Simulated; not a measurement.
# Single-point calculation, with input and output: CdC$_{2}$

The run: single-point calculation of CdC$_{2}$ (Fd-3m, 6 atoms in the cell). Method and program: DFT r2SCAN, scalar-relativistic, plane waves, PAW, spin-polarised.

The structure was made by swapping elements on the sites of another compound; it need not be a known phase. It belongs to a series of runs on one base structure; here: beta-cristobalite type (Fd-3m, No. 227). Figures and captions count atoms from 1; the log counts them from 0 in places.

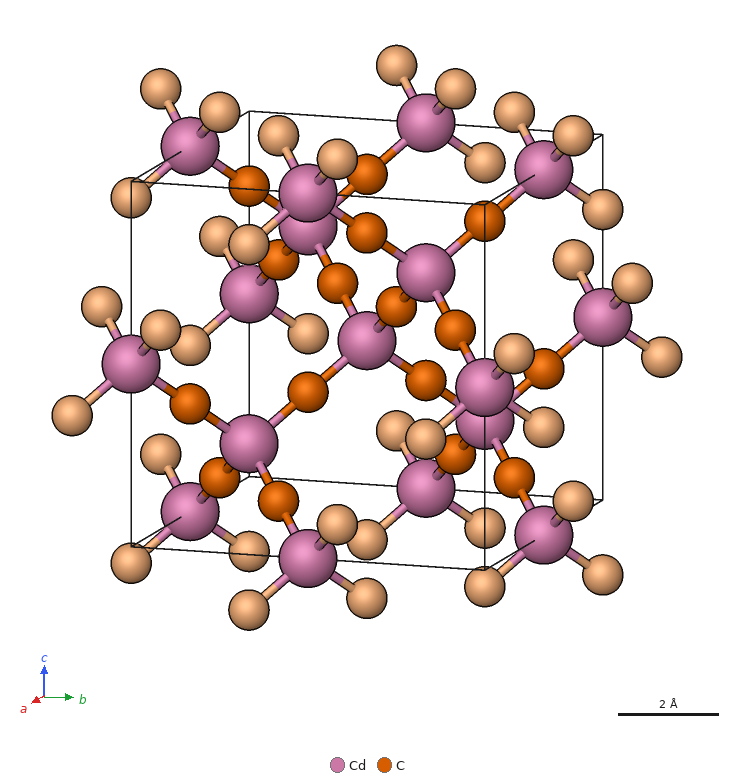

Figure 1. The input geometry (ball-and-stick view of the cell 4 times as large as that of the calculation, set on its symmetry axes, seen slightly off an axis; neighbours outside the cell are drawn fainter).

Input:
```yaml
crystal:
  lattice:
    - [0.0, 3.7454087168, 3.7454087168]
    - [3.7454087168, 0.0, 3.7454087168]
    - [3.7454087168, 3.7454087168, 0.0]
  atoms:
    - { symbol: Cd, position: [0.5, 0.5, 0.5] }
    - { symbol: Cd, position: [0.75, 0.75, 0.75] }
    - { symbol: C, position: [0.625, 0.625, 0.625], spin: 1.0 }
    - { symbol: C, position: [0.125, 0.625, 0.625], spin: 1.0 }
    - { symbol: C, position: [0.625, 0.625, 0.125], spin: 1.0 }
    - { symbol: C, position: [0.625, 0.125, 0.625], spin: 1.0 }
basis:
  ecutwfc: 500
kpoints:
  mp_grid: { grid: [4, 4, 4] }
hamiltonian:
  xc: r2scan
scf:
  occupations: { method: gaussian, width: 0.1 }
  lower_state_search: "off"
output:
  forces: true
  stress: true
  eigenvalues: true
  populations: true
magnetization:
  spin_polarized: true
```

Run on 1 thread of Intel Xeon (Sapphire Rapids), 176 GiB of memory available, shared host.

Launch command:
```bash
dft run input.yaml --threads 1 --pin off --max-ram 2560MiB --backend cpu --events-out ev --progress --plain --runs-dir out
```

What the program printed:
```
Engine: dft, x86_64-unknown-linux-gnu
Pseudopotentials: kind: paw
Pseudopotential: Cd, paw, valence charge 20, recommended cutoff 500 eV (meta_gga), Cd.paw
Pseudopotential: C, paw, valence charge 4, recommended cutoff 500 eV (meta_gga), C.paw
Functional definition: r2SCAN
  parameter k0 = 0.174
  parameter k1 = 0.065
  parameter a1 = 4.9479
  exchange = r2scan_x(k0 = k0, k1 = k1, a1 = a1)
  correlation = r2scan_c
Crystal: 6 atoms, lattice volume = 105.082 Å³
Basis set: ecut = 500 eV, 2685 PW (Γ), exchange–correlation on 160×160×160 points (64 copies of the dense FFT grid, shifted against one another)
Bands: 36, of which v1, the nominal top of the filled ones, is band 28 counted from 1 (27 counted from 0)
Symmetry: 48 space group operations
Space group: Fd-3m (ITA 227), of the structure as read, at distance tolerance 4.7e-5 Å
Magnetic group: BNS 227.128 (UNI 1630), of the structure as read, at distance tolerance 4.7e-5 Å
k-points: 8 of 64
Non-local potential: Cd, projectors of the file, l = 0: 3, l = 1: 2, l = 2: 2, l = 3: 1
Non-local potential: C, projectors of the file, l = 0: 2, l = 1: 2, l = 2: 1
PAW form: soft (Blöchl's): semilocal exchange-correlation on the pseudo side does not see the compensation charge
PAW frozen core: Cd, regenerated for the run's functional (the file was generated under x = pbe(κ = 0.804, μ = 0.2195149727645171), c = pbe(β = 0.06672455060314922))
PAW frozen core: C, regenerated for the run's functional (the file was generated under x = pbe(κ = 0.804, μ = 0.2195149727645171), c = pbe(β = 0.06672455060314922))
PAW one-centre angular grid: Cd, 590 points (default); XC on 160 Gauss nodes
PAW one-centre angular grid: C, 302 points (default); XC on 239 of its mesh's 2573 points in the sphere
Initial density: superposition of atomic densities (chi_scale 0.1, normalization cell, long waves kept (reshape's long-wave potential 0.00 eV rms))
Starting moments: Σ|m| = 4 μB on 4 of 6 sites
Initial wavefunctions: pseudopotential atomic-orbital guess
Functional: x = r2scan, c = r2scan; τ floored in thin density (d = 2e-4 eV/Å³)
SCF iter   1: F=-17481.084261 eV  HF=-17503.036830 eV  |F-HF|=2.20e1  |Δ(HF+E_count)|=         —  Δρ=9.01e-2 (↑8.06e-2 ↓9.01e-2)  dr2=2.83e1  dr2_τ=6.90e-1  dr2_m=3.87e-1  M=3.961 μB ∫|m|=3.978 μB  β_m=1.00  ethr=3.10e-3  ⟨swp⟩=5.9  Hψ=2313  notcnv=0  defer=1
preconditioner: auto → none  [metal: Δε(μ)=0.016 eV  Ē_g=12.606 eV  σ=0.100 eV  W_gap=0.09  n_scr=26 (ndim 8)  ℏωp=22.9 eV  f_vac=0.268  D(μ)=4.76/eV (n_scr^D=50)  sad-step TF]
SCF iter   2: F=-17493.874603 eV  HF=-17498.569023 eV  |F-HF|=4.69e0  |Δ(HF+E_count)|=    4.47e0  Δρ=4.62e-2 (↑4.62e-2 ↓3.66e-2)  dr2=6.68e0  dr2_τ=4.23e-2  dr2_m=1.69e-1  M=4.093 μB ∫|m|=4.226 μB  β_m=1.00  ethr=3.10e-3  ⟨swp⟩=3.0  Hψ=1393  notcnv=0  defer=27  κ⁻¹=1.0e0(r=1)
SCF iter   3: F=-17497.064744 eV  HF=-17497.032945 eV  |F-HF|=3.18e-2  |Δ(HF+E_count)|=    1.54e0  Δρ=1.27e-2 (↑1.27e-2 ↓1.07e-2)  dr2=3.00e-1  dr2_τ=2.26e-2  dr2_m=2.97e-2  M=4.054 μB ∫|m|=4.304 μB  β_m=1.00  ethr=3.10e-3  ⟨swp⟩=3.0  Hψ=1179  notcnv=0  defer=34  κ⁻¹=9.5e-3(r=2)
SCF iter   4: F=-17497.136875 eV  HF=-17497.086821 eV  |F-HF|=5.01e-2  |Δ(HF+E_count)|=   5.39e-2  Δρ=4.91e-3 (↑4.70e-3 ↓4.91e-3)  dr2=3.98e-2  dr2_τ=2.84e-3  dr2_m=1.31e-3  M=4.066 μB ∫|m|=4.372 μB  β_m=1.00  ethr=5.35e-4  ⟨swp⟩=2.5  Hψ=1106  notcnv=0  defer=37  κ⁻¹=1.8e-4(r=3)
SCF iter   5: F=-17497.138420 eV  HF=-17497.137365 eV  |F-HF|=1.05e-3  |Δ(HF+E_count)|=   5.05e-2  Δρ=2.90e-3 (↑2.78e-3 ↓2.90e-3)  dr2=2.65e-2  dr2_τ=4.94e-4  dr2_m=4.79e-4  M=4.089 μB ∫|m|=4.414 μB  β_m=1.00  ethr=7.11e-5  ⟨swp⟩=2.0  Hψ=1141  notcnv=0  defer=37  κ⁻¹=1.4e-5(r=4)
SCF iter   6: F=-17497.153616 eV  HF=-17497.140223 eV  |F-HF|=1.34e-2  |Δ(HF+E_count)|=   2.86e-3  Δρ=4.85e-4 (↑3.50e-4 ↓4.85e-4)  dr2=4.63e-4  dr2_τ=9.76e-5  dr2_m=3.98e-5  M=4.086 μB ∫|m|=4.419 μB  β_m=1.00  ethr=4.73e-5  ⟨swp⟩=2.0  Hψ=1027  notcnv=0  defer=37  κ⁻¹=9.8e-6(r=5)
SCF iter   7: F=-17497.154104 eV  HF=-17497.147007 eV  |F-HF|=7.10e-3  |Δ(HF+E_count)|=   6.78e-3  Δρ=2.50e-4 (↑2.50e-4 ↓1.86e-4)  dr2=1.24e-4  dr2_τ=2.54e-6  dr2_m=8.72e-6  M=4.090 μB ∫|m|=4.426 μB  β_m=1.20  ethr=8.28e-7  ⟨swp⟩=2.1  Hψ=910  notcnv=0  defer=37
Mixer restart at iter 7: flushing history
spin-set hold released at iteration 7 (site moments contracting): the magnetisation degrees of freedom join the quasi-Newton model from the next iteration; the mixer history was flushed
SCF iter   8: F=-17497.154314 eV  HF=-17497.150428 eV  |F-HF|=3.89e-3  |Δ(HF+E_count)|=   3.42e-3  Δρ=1.54e-4 (↑1.54e-4 ↓1.29e-4)  dr2=2.44e-5  dr2_τ=1.35e-6  dr2_m=1.90e-6  M=4.093 μB ∫|m|=4.430 μB  β_m=1.20  ethr=2.21e-7  ⟨swp⟩=2.0  Hψ=927  notcnv=0  defer=37  κ⁻¹=1.0e0(r=1)
SCF iter   9: F=-17497.154435 eV  HF=-17497.152668 eV  |F-HF|=1.77e-3  |Δ(HF+E_count)|=   2.24e-3  Δρ=1.23e-4 (↑1.23e-4 ↓1.21e-4)  dr2=1.82e-5  dr2_τ=5.36e-7  dr2_m=4.81e-7  M=4.094 μB ∫|m|=4.432 μB  β_m=1.20  ethr=4.36e-8  ⟨swp⟩=2.1  Hψ=998  notcnv=0  defer=37  κ⁻¹=1.6e-2(r=2)
SCF iter  10: F=-17497.154511 eV  HF=-17497.154362 eV  |F-HF|=1.49e-4  |Δ(HF+E_count)|=   1.69e-3  Δρ=8.22e-5 (↑7.70e-5 ↓8.22e-5)  dr2=8.16e-6  dr2_τ=1.50e-7  dr2_m=8.98e-8  M=4.096 μB ∫|m|=4.434 μB  β_m=1.20  ethr=3.25e-8  ⟨swp⟩=2.5  Hψ=1044  notcnv=0  defer=37  κ⁻¹=5.7e-3(r=3)
SCF iter  11: F=-17497.154515 eV  HF=-17497.154440 eV  |F-HF|=7.56e-5  |Δ(HF+E_count)|=   7.76e-5  Δρ=1.44e-5 (↑1.44e-5 ↓1.43e-5)  dr2=4.04e-7  dr2_τ=8.77e-9  dr2_m=2.12e-8  M=4.098 μB ∫|m|=4.435 μB  β_m=1.20  ethr=1.46e-8  ⟨swp⟩=2.5  Hψ=1067  notcnv=0  defer=37  κ⁻¹=1.7e-3(r=4)
SCF iter  12: F=-17497.154518 eV  HF=-17497.154513 eV  |F-HF|=5.29e-6  |Δ(HF+E_count)|=   7.35e-5  Δρ=5.41e-6 (↑5.41e-6 ↓5.09e-6)  dr2=4.97e-8  dr2_τ=8.45e-10  dr2_m=6.85e-10  M=4.097 μB ∫|m|=4.434 μB  β_m=1.20  ethr=1.79e-10  ⟨swp⟩=11.9  Hψ=2879  notcnv=0  κ⁻¹=8.4e-4(r=5)
SCF iter  13: F=-17497.154518 eV  HF=-17497.154518 eV  |F-HF|=5.18e-7  |Δ(HF+E_count)|=   4.98e-6  Δρ=2.27e-6 (↑2.27e-6 ↓1.98e-6)  dr2=7.17e-9  dr2_τ=1.15e-10  dr2_m=4.88e-10  M=4.097 μB ∫|m|=4.434 μB  β_m=1.20  ethr=8.88e-11  ⟨swp⟩=5.2  Hψ=2256  notcnv=0  κ⁻¹=9.4e-5(r=6)
SCF iter  14: F=-17497.154519 eV  HF=-17497.154518 eV  |F-HF|=2.85e-8  |Δ(HF+E_count)|=   5.10e-7  Δρ=9.79e-7 (↑8.28e-7 ↓9.79e-7)  dr2=8.46e-10  dr2_τ=3.18e-11  dr2_m=4.43e-11  M=4.097 μB ∫|m|=4.434 μB  ethr=1.28e-11  ⟨swp⟩=3.8  Hψ=1625  notcnv=0
SCF 1 converged in 14 iterations: F = -17497.154519 eV  dr2 = 8.46e-10
  greatest PAW one-centre occupation: 1.002 electrons in one spin orbital (limit 2), on the Cd atom at site 1 (counted from 0), in its partial waves of l = 0
```

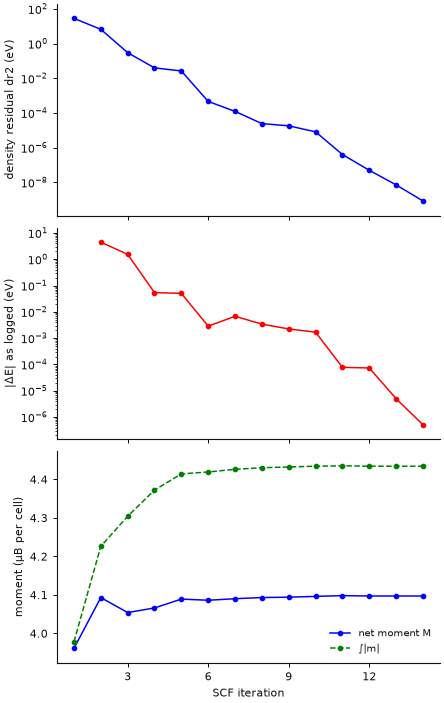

Figure 2. Convergence of the self-consistent field: density residual dr2, size of the energy change and magnetic moment against the SCF iteration. The residual falls at every step. The net moment goes from 4.0 to 4.1 μB per cell.

```
this state was not tested for a lower state beside it, because the mixer in use, unlike msr1, does not test its closes by its own steps (another_mixer; see scf.mixing.algorithm and scf.lower_state_search)
SCF converged after 14 iterations
Magnetization: 4.0972 μB (30.0486 up, 25.9514 down)
Absolute magnetization: 4.4388 μB (∫|ρ↑−ρ↓|, with the PAW one-centre terms)
Spin contamination: 0.1390 ħ² per cell (⟨S²⟩ above its minimum at these occupations)
Per-site moments (μB) at R_I (Å): [(0.16913465419422977, 0.6689964386127982), (0.16913465419422996, 0.6689964386127982), (0.5249244767691857, 0.6689964386127982), (0.5249244767691851, 0.6689964386127982), (0.5249244767691859, 0.6689964386127982), (0.5249244767691851, 0.6689964386127982)]
Free energy (F): -17497.154519 eV
Harris-Foulkes:  -17497.154518 eV  (|F-HF|=2.85e-8)
Internal energy: -17497.134093 eV  (E = F + TS)
E sigma→0 (E₀):  -17497.144306 eV
Entropy (-TS):   -0.020426 eV (-3.404 meV/atom)
Fermi energy:    6.290521 eV
--- Per-component energies (eV) ---
  E_band       = -1312.941830
  E_kinetic    = 1411.787436
  E_local      = -10835.811916  (includes V_loc(G=0)·N_el)
  E_nonlocal   = 177.296365
  E_hartree    = 4886.183015
  E_xc         = -542.457813
  E_vxc        = -780.731498  (∫ρ·V_xc dr)
  E_paw        = -8593.933710  (= ΣΔE_a)
  E_vpaw       = -1110.509857  (= ΣTr[D̂ρ^β])
  E_aug_tail   = 0.000026  (compensation charges beyond the density's cutoff)
  E_vtau       = 52.661530  (kinetic-family band-sum trace: ∫τ·v_τ [+ j·A + Jᵃ·Aᵃ] dr)
  E_ewald      = -3998.968859
  E_core_change = -1.228636  (= ΣΔE_core)
  E_smearing   = -0.020426  (= −TS)
  E_closure    = -0.000000  (closes the sum)
  Σ components = -17497.154519   (vs F -17497.154519, Δ=0.00e0)
--- Forces (eV/Å), atoms counted from 1 ---
  atom   1  Cd     0.00000000     0.00000000    -0.00000000
  atom   2  Cd     0.00000000     0.00000000    -0.00000000
  atom   3  C      0.00000000    -0.00000000    -0.00000000
  atom   4  C      0.00000000     0.00000000     0.00000000
  atom   5  C      0.00000000    -0.00000000     0.00000000
  atom   6  C      0.00000000    -0.00000000     0.00000000
  max |Σ_I F_I| component: 3.70e-17 eV/Å
--- Stress (GPa, compression-positive) ---
      110.759691      -0.000000       0.000000
       -0.000000     110.759691       0.000000
        0.000000      -0.000000     110.759691
  P = ⅓ Tr σ = 110.7597 GPa (1107.597 kbar)
--- Band table (eV; the first three rows and the last of 16) ---
  k-point 0 ↑: bands = ["-103.2787", "-103.2740", "-63.4540", "-63.4540", "-63.4540", "-63.4425", "-63.4425", "-63.4425", "-9.9534", "-9.9534", "-9.9534", "-9.0688", "-8.6353", "-8.6353", "-8.6353", "-7.6079", "-7.6079", "-6.3226", "-6.3226", "-1.6535", "-0.5358", "-0.5358", "-0.5358", "1.6263", "1.6263", "1.6263", "5.9153", "5.9153", "5.9153", "6.3354", "6.3354", "10.5790", "11.6946", "11.6946", "11.6946", "14.6114"]
  k-point 1 ↑: bands = ["-103.2781", "-103.2744", "-63.4535", "-63.4535", "-63.4523", "-63.4442", "-63.4430", "-63.4430", "-9.9669", "-9.9669", "-9.9459", "-9.3995", "-8.5964", "-8.5964", "-7.9141", "-7.4870", "-7.4870", "-6.4728", "-6.4728", "-3.5818", "-0.9589", "-0.9589", "0.1872", "2.2298", "2.2298", "3.2956", "5.9231", "5.9918", "5.9918", "6.2555", "6.2555", "10.0250", "11.2437", "11.2437", "11.3305", "13.5974"]
  k-point 2 ↑: bands = ["-103.2774", "-103.2750", "-63.4529", "-63.4529", "-63.4490", "-63.4475", "-63.4436", "-63.4436", "-9.9794", "-9.9794", "-9.9351", "-9.5565", "-8.5625", "-8.5625", "-7.2935", "-7.2935", "-7.0912", "-6.6933", "-6.6933", "-4.9969", "-1.2625", "-1.2625", "0.2493", "2.7265", "2.7265", "5.9309", "6.1100", "6.1100", "6.1533", "6.1533", "6.1591", "7.1888", "10.7938", "10.7938", "12.4699", "12.8843"]
  k-point 7 ↓: bands = ["-103.0190", "-103.0190", "-63.2081", "-63.2081", "-63.2037", "-63.2037", "-63.1993", "-63.1993", "-9.3399", "-9.3399", "-9.1177", "-9.1177", "-8.3429", "-8.3429", "-6.6958", "-6.6958", "-6.6924", "-6.6924", "-5.4582", "-5.4582", "-0.7086", "-0.7086", "3.1871", "3.1871", "5.4828", "5.4828", "8.2642", "8.2642", "8.7062", "8.7062", "9.8244", "9.8244", "10.6505", "10.6505", "14.2024", "14.2024"]
--- Löwdin populations: 6 sites ---
  site symbol       q [e]    m [muB]
     0     Cd     17.6742     0.0538
     1     Cd     17.6742     0.0538
     2      C      5.0546     1.0127
     3      C      5.0546     1.0127
     4      C      5.0546     1.0127
     5      C      5.0546     1.0127
  spilling = 0.007735 (of n_electrons = 56.000000)
```

File populations.tsv:
```
# site	symbol	l	j	q_up	q_dn
# orbitals = lowdin
# n_electrons = 56.000000
# spilling = 0.007735
0	Cd	0_4S	-	0.976274	0.976576
0	Cd	0_5S	-	0.243527	0.270903
0	Cd	1_4P	-	2.974090	2.980866
0	Cd	2_4D	-	4.670111	4.581826
1	Cd	0_4S	-	0.976274	0.976576
1	Cd	0_5S	-	0.243527	0.270903
1	Cd	1_4P	-	2.974090	2.980866
1	Cd	2_4D	-	4.670111	4.581826
2	C	0_2S	-	0.849593	0.759418
2	C	1_2P	-	2.184072	1.261536
3	C	0_2S	-	0.849593	0.759418
3	C	1_2P	-	2.184072	1.261536
4	C	0_2S	-	0.849593	0.759418
4	C	1_2P	-	2.184072	1.261536
5	C	0_2S	-	0.849593	0.759418
5	C	1_2P	-	2.184072	1.261536
```

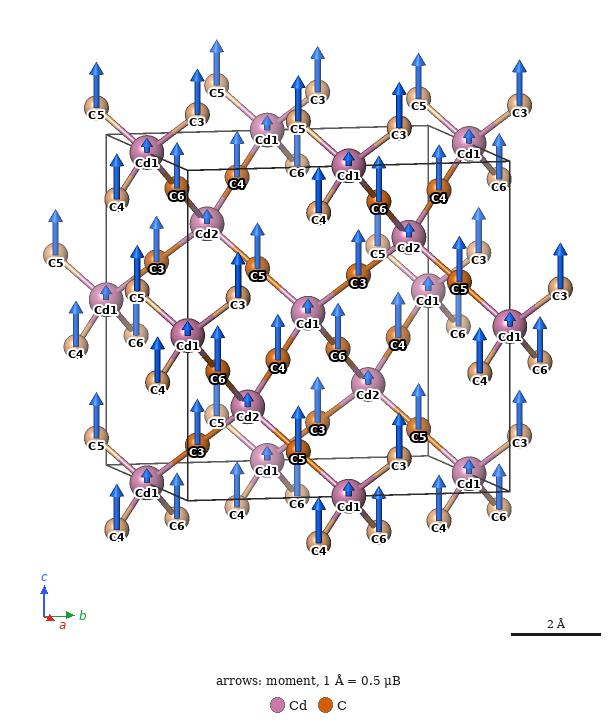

Figure 3. Magnetic moments of the sites as blue arrows (ball-and-stick view of the cell 4 times as large as that of the calculation, set on its symmetry axes, seen slightly off an axis; neighbours outside the cell are drawn fainter; atoms are numbered from 1 in the order of the input); small moments hardly show. The run is collinear, so the axis drawn is arbitrary. Site moments: all 4 C atoms (0.52 μB); Cd1, Cd2 (0.17 μB). They are counted near the atoms and needn't add up to the moment of the cell.

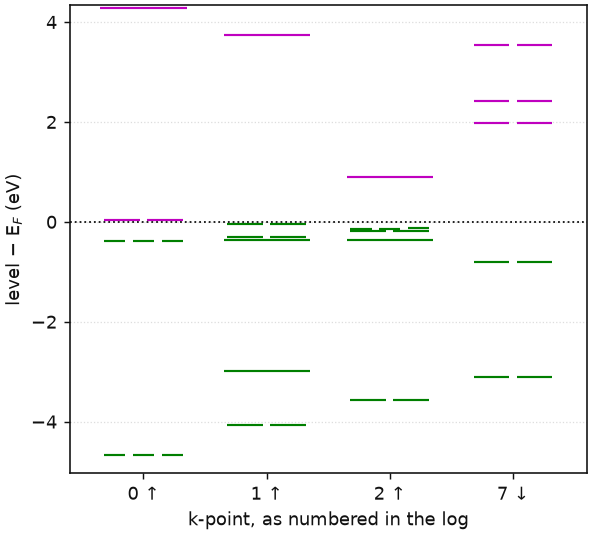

Figure 4. Kohn–Sham levels near the Fermi level (dotted) at the few k-points that the log prints; levels within 0.02 eV of each other stand side by side. The system is metallic on the full mesh.

Summary:

| quantity | value |
| --- | --- |
| outcome | converged |
| space group (tolerance 0.01 Å) | Fd-3m (227) |
| electrons treated | 56 |
| free energy | −17497.1545 eV |
| Fermi energy | 6.291 eV |
| gap on the k-point mesh | none (metallic) |
| net moment of the cell | 4.10 μB |
| integrated absolute moment | 4.44 μB |
| pressure | 110.76 GPa |
| largest force (length of the vector) | under 0.001 eV/Å |
| wall time | 19 s |
| peak memory | 0.68 GiB |

Remarks:

The electronic state found may not be the lowest one. The program warns: the state was not tested for a lower one. The cell is under a pressure of 111 GPa at this level, so it is not at its equilibrium volume.
